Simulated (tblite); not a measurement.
## Run report: C4H8O3Si, geometry relaxation

- system: C4H8O3Si, SMILES C=C(OC)C(=O)O[SiH3]
- method: GFN2-xTB geometry optimisation, gas phase (tblite 0.8.0)

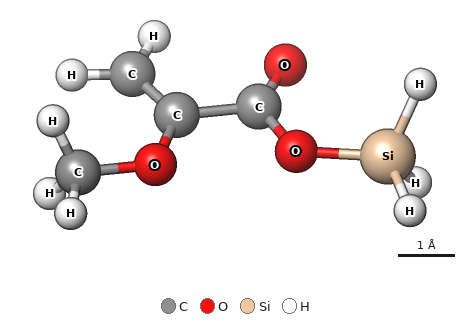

*The starting structure (ball-and-stick view, seen at a tilt).*

## Input
```
{"job": {"kind": "relax", "xc": "GFN2-xTB", "basis": "xTB"}, "charge": 0, "multiplicity": 1}
C     -1.803300     0.926500    -0.576900
C     -0.758100     0.233700    -0.139700
O     -0.793100    -0.902500     0.669700
C     -2.081500    -1.371100     1.052100
C      0.606800     0.729000    -0.535800
O      0.789300     1.715000    -1.247400
O      1.560900    -0.070100    -0.023200
Si     3.181100     0.176100    -0.258700
H     -1.674900     1.806100    -1.200200
H     -2.840100     0.665100    -0.341100
H     -1.933000    -2.269700     1.678200
H     -2.613800    -0.637600     1.666100
H     -2.680400    -1.671200     0.199600
H      3.597800     1.481700     0.290000
H      3.501900     0.083600    -1.704800
H      3.933100    -0.885700     0.460500
```

The first line tells a small driver script what to run in tblite; the rest is the geometry in Å.

Command:
```bash
OMP_NUM_THREADS=1 python <driver script> task.json out
```

## Output
```
step      E/eV     max force
  0    -723.76186    2.467
  1    -723.84773    2.204
  2    -723.90298    0.646
  3    -723.92715    0.514
  4    -723.94073    0.417
  5    -723.95452    0.384
  6    -723.96975    0.325
  7    -723.97531    0.201
  8    -723.98132    0.188
  9    -723.98564    0.166
 10    -723.98991    0.192
 11    -723.99391    0.171
 12    -723.99749    0.173
 13    -723.99953    0.106
 14    -724.00055    0.068
 15    -724.00117    0.074
 16    -724.00165    0.064
 17    -724.00201    0.045
 18    -724.00222    0.040
 19    -724.00238    0.038
 20    -724.00256    0.032
 21    -724.00276    0.038
 22    -724.00294    0.033
 23    -724.00307    0.026
 24    -724.00317    0.027
 25    -724.00329    0.034
 26    -724.00343    0.033
 27    -724.00354    0.023
 28    -724.00361    0.021
 29    -724.00365    0.017
 30    -724.00367    0.013
 31    -724.00370    0.011
 32    -724.00371    0.008
```

## Trajectory as extended XYZ (Å, eV, eV/Å), 7 of the 33 frames kept, from step=0 to step=32
```
16
Properties=species:S:1:pos:R:3:forces:R:3 step=0 energy=-723.76186
C    -1.8033    0.9265   -0.5769   -1.1120   0.2130  -0.0900
C    -0.7581    0.2337   -0.1397    0.1640  -0.5320   0.4830
O    -0.7931   -0.9025    0.6697   -0.2460   0.9030  -0.6820
C    -2.0815   -1.3711    1.0521    0.5030  -0.2590   0.5010
C     0.6068    0.7290   -0.5358    0.2730   0.2810  -0.4040
O     0.7893    1.7150   -1.2474   -0.0430  -1.9810   1.4700
O     1.5609   -0.0701   -0.0232   -0.2160   0.9040  -0.5500
Si    3.1811    0.1761   -0.2587    0.9150   0.0440  -0.2130
H    -1.6749    1.8061   -1.2002    0.1410  -0.3630   0.2420
H    -2.8401    0.6651   -0.3411    0.5680   0.1160  -0.1300
H    -1.9330   -2.2697    1.6782    0.2290   0.3880  -0.2800
H    -2.6138   -0.6376    1.6661    0.0210   0.0900  -0.1700
H    -2.6804   -1.6712    0.1996   -0.1140   0.1190  -0.2890
H     3.5978    1.4817    0.2900   -0.2380  -0.2160  -0.1240
H     3.5019    0.0836   -1.7048   -0.2180   0.0540   0.3880
H     3.9331   -0.8857    0.4605   -0.6270   0.2360  -0.1530
16
Properties=species:S:1:pos:R:3:forces:R:3 step=5 energy=-723.95452
C    -1.8279    0.9276   -0.5750    0.0720  -0.0820   0.0610
C    -0.7780    0.2326   -0.1317    0.0660  -0.0720   0.0190
O    -0.8050   -0.8760    0.6491    0.0910  -0.0840   0.0550
C    -2.0659   -1.3651    1.0502    0.0160  -0.0540   0.1060
C     0.5997    0.6842   -0.5131    0.2570   0.0810  -0.0090
O     0.7919    1.6553   -1.2024   -0.0480  -0.0420   0.0100
O     1.5955   -0.0483   -0.0356   -0.2660  -0.2270   0.1590
Si    3.2190    0.1919   -0.2750   -0.0430   0.0360  -0.0150
H    -1.6599    1.7884   -1.1891    0.0320   0.0730  -0.0530
H    -2.8406    0.6652   -0.3428   -0.0970   0.0160  -0.0080
H    -1.8908   -2.2506    1.6647    0.1530   0.1030  -0.0810
H    -2.6085   -0.6290    1.6494   -0.0020   0.0800  -0.0120
H    -2.6760   -1.6524    0.1924   -0.0340   0.0220  -0.1200
H     3.5807    1.4790    0.2831    0.0210   0.2220   0.0330
H     3.4876    0.0886   -1.6946    0.0220   0.0340  -0.2200
H     3.8706   -0.8825    0.4588   -0.2390  -0.1060   0.0740
16
Properties=species:S:1:pos:R:3:forces:R:3 step=11 energy=-723.99391
C    -1.8150    0.9169   -0.5673   -0.0440   0.0450  -0.0320
C    -0.7666    0.2225   -0.1255    0.0140   0.0200  -0.0030
O    -0.7883   -0.8828    0.6534    0.0150  -0.0220   0.0160
C    -2.0539   -1.3598    1.0469    0.0280  -0.0270   0.0200
C     0.6091    0.6673   -0.4972    0.1300   0.0390  -0.0550
O     0.8223    1.6324   -1.1894   -0.0070  -0.0080   0.0130
O     1.5779   -0.0832   -0.0088    0.0890  -0.0090   0.0080
Si    3.1965    0.2098   -0.2865   -0.0200   0.0150   0.0110
H    -1.6460    1.7768   -1.1809    0.0930   0.1170  -0.0840
H    -2.8354    0.6748   -0.3510   -0.0920  -0.0710   0.0520
H    -1.8471   -2.2388    1.6545   -0.0880  -0.0070   0.0100
H    -2.5967   -0.6133    1.6384    0.0570  -0.0450  -0.0040
H    -2.6644   -1.6377    0.1799    0.0590  -0.0150   0.0370
H     3.5654    1.5150    0.2694   -0.0830  -0.1050  -0.0860
H     3.4770    0.1113   -1.7206   -0.0680   0.0470   0.1120
H     3.7575   -0.9021    0.4732   -0.0820   0.0250  -0.0140
16
Properties=species:S:1:pos:R:3:forces:R:3 step=16 energy=-724.00165
C    -1.8121    0.9216   -0.5708    0.0110   0.0140  -0.0090
C    -0.7625    0.2262   -0.1276   -0.0100   0.0000   0.0020
O    -0.7790   -0.8818    0.6529   -0.0200   0.0130  -0.0090
C    -2.0433   -1.3625    1.0485    0.0030   0.0080  -0.0120
C     0.6175    0.6666   -0.4977   -0.0450   0.0010   0.0000
O     0.8379    1.6307   -1.1888    0.0100  -0.0100   0.0070
O     1.5752   -0.0905   -0.0028   -0.0010   0.0190  -0.0160
Si    3.1862    0.2090   -0.2852   -0.0160  -0.0080   0.0090
H    -1.6304    1.7838   -1.1858   -0.0080  -0.0200   0.0150
H    -2.8338    0.6706   -0.3487    0.0420   0.0250  -0.0200
H    -1.8546   -2.2435    1.6582    0.0200  -0.0010   0.0020
H    -2.5838   -0.6156    1.6392    0.0180  -0.0080   0.0070
H    -2.6512   -1.6400    0.1808    0.0230  -0.0070   0.0080
H     3.5473    1.5147    0.2528   -0.0270   0.0180   0.0050
H     3.4617    0.1270   -1.7140   -0.0290   0.0030  -0.0210
H     3.7174   -0.9072    0.4777    0.0300  -0.0460   0.0330
16
Properties=species:S:1:pos:R:3:forces:R:3 step=21 energy=-724.00276
C    -1.8093    0.9250   -0.5731   -0.0040  -0.0030   0.0020
C    -0.7628    0.2274   -0.1281    0.0060   0.0120  -0.0130
O    -0.7782   -0.8802    0.6517    0.0270   0.0090  -0.0060
C    -2.0400   -1.3632    1.0487    0.0140  -0.0060   0.0080
C     0.6157    0.6672   -0.4984    0.0210  -0.0020   0.0070
O     0.8395    1.6306   -1.1887   -0.0080   0.0110  -0.0100
O     1.5727   -0.0907   -0.0031   -0.0170  -0.0250   0.0150
Si    3.1838    0.2042   -0.2817    0.0090  -0.0150   0.0030
H    -1.6272    1.7863   -1.1874    0.0110   0.0090  -0.0070
H    -2.8299    0.6759   -0.3529   -0.0250   0.0070  -0.0030
H    -1.8487   -2.2436    1.6584    0.0230  -0.0090   0.0040
H    -2.5781   -0.6177    1.6418   -0.0160   0.0040   0.0030
H    -2.6450   -1.6433    0.1813   -0.0180  -0.0030  -0.0060
H     3.5344    1.5163    0.2509   -0.0090  -0.0100   0.0110
H     3.4489    0.1301   -1.7146   -0.0100  -0.0130   0.0120
H     3.7165   -0.9153    0.4839   -0.0040   0.0310  -0.0210
16
Properties=species:S:1:pos:R:3:forces:R:3 step=27 energy=-724.00354
C    -1.8099    0.9292   -0.5760    0.0000   0.0080  -0.0060
C    -0.7636    0.2315   -0.1312   -0.0100  -0.0060   0.0120
O    -0.7745   -0.8753    0.6489   -0.0160  -0.0130   0.0070
C    -2.0328   -1.3647    1.0495   -0.0120  -0.0010   0.0010
C     0.6160    0.6679   -0.4985   -0.0060  -0.0020  -0.0090
O     0.8436    1.6305   -1.1889    0.0200  -0.0070   0.0080
O     1.5666   -0.0962   -0.0003    0.0010   0.0100  -0.0030
Si    3.1776    0.2007   -0.2794   -0.0060   0.0110  -0.0040
H    -1.6211    1.7895   -1.1897   -0.0070   0.0170  -0.0120
H    -2.8328    0.6847   -0.3588    0.0000  -0.0010   0.0010
H    -1.8327   -2.2445    1.6584    0.0010   0.0120  -0.0080
H    -2.5762   -0.6220    1.6426    0.0140  -0.0050   0.0100
H    -2.6425   -1.6463    0.1849    0.0150  -0.0110   0.0000
H     3.5209    1.5129    0.2563    0.0020  -0.0010   0.0060
H     3.4349    0.1248   -1.7126    0.0030  -0.0070  -0.0040
H     3.7191   -0.9138    0.4835    0.0000  -0.0020   0.0000
16
Properties=species:S:1:pos:R:3:forces:R:3 step=32 energy=-724.00371
C    -1.8103    0.9316   -0.5776    0.0010   0.0020  -0.0010
C    -0.7650    0.2328   -0.1316    0.0030   0.0040  -0.0060
O    -0.7755   -0.8745    0.6482   -0.0020   0.0070  -0.0040
C    -2.0325   -1.3653    1.0499    0.0030   0.0000  -0.0010
C     0.6156    0.6674   -0.4987    0.0030   0.0010   0.0040
O     0.8473    1.6298   -1.1881   -0.0020  -0.0010   0.0000
O     1.5649   -0.0972    0.0006    0.0030  -0.0030   0.0010
Si    3.1756    0.2012   -0.2797   -0.0010   0.0010   0.0000
H    -1.6212    1.7922   -1.1917   -0.0070  -0.0030   0.0020
H    -2.8333    0.6868   -0.3602    0.0040   0.0030  -0.0020
H    -1.8290   -2.2443    1.6583   -0.0010  -0.0030   0.0030
H    -2.5744   -0.6236    1.6452   -0.0030  -0.0050  -0.0010
H    -2.6404   -1.6495    0.1852   -0.0030  -0.0010   0.0050
H     3.5185    1.5123    0.2590    0.0010   0.0010  -0.0010
H     3.4328    0.1221   -1.7129    0.0020   0.0000   0.0000
H     3.7193   -0.9128    0.4828   -0.0010  -0.0020   0.0010
```

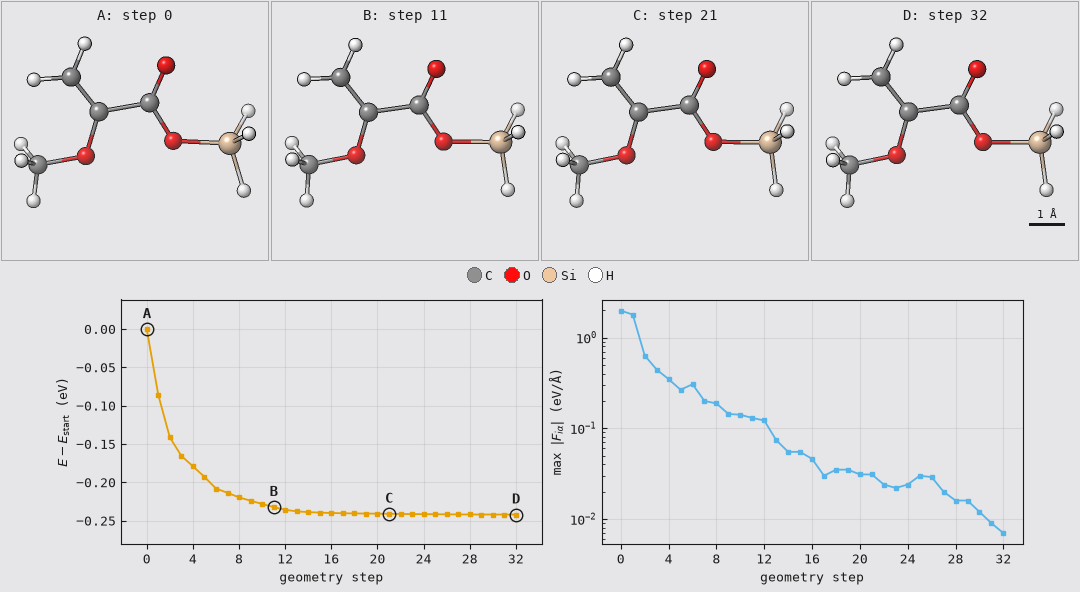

*Frames of the relaxation (ball-and-stick view, seen at a tilt) above the curves, on which the letters mark them (steps are counted from 0).*

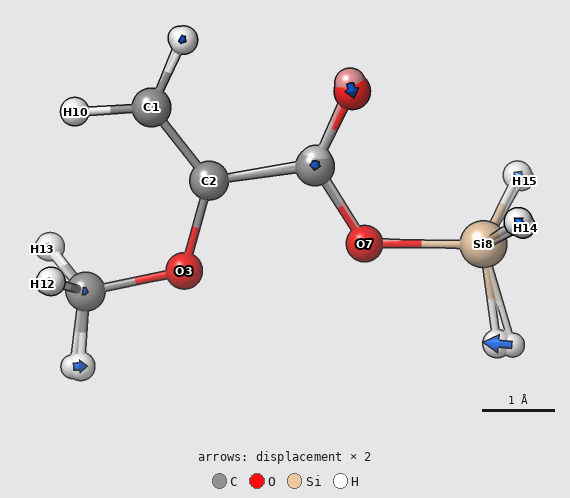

*Start (faint) and end (solid) with the displacements as blue arrows, magnified 2 times (ball-and-stick view, seen at a tilt). The two geometries are laid on each other by the best rigid fit.*

Over 32 geometry steps the energy falls by 0.242 eV. Largest force component: 2 eV/Å at the start, 0.007 eV/Å at the end. H16 moves most after the best rigid fit: 0.22 Å. By element the largest moves are H 0.22 Å, O 0.12 Å, C 0.07 Å, Si 0.03 Å. Among the contacts that change: C2–O3 1.395 → 1.354 Å, Si8–H16 1.487 → 1.455 Å, C5–O7 1.346 → 1.317 Å, C5–O6 1.230 → 1.206 Å. Among the angles that change: O7–Si8–H16 108.7° → 97.8°, H14–Si8–H16 108.0° → 114.0°, H15–Si8–H16 108.5° → 114.0°. (Atoms are counted from 1 in the order of the input.)

## Summary

- outcome: converged
- total energy: −724.0037 eV
- hardware: 1 CPU thread, shared host
- peak memory: 0.18 GiB

Cost: the GFN2-xTB geometry optimisation behind this (16 atoms in its input) needed 0.34 s of wall time on one thread of Arm Neoverse N1. The machine was shared with other jobs, which can slow a run.
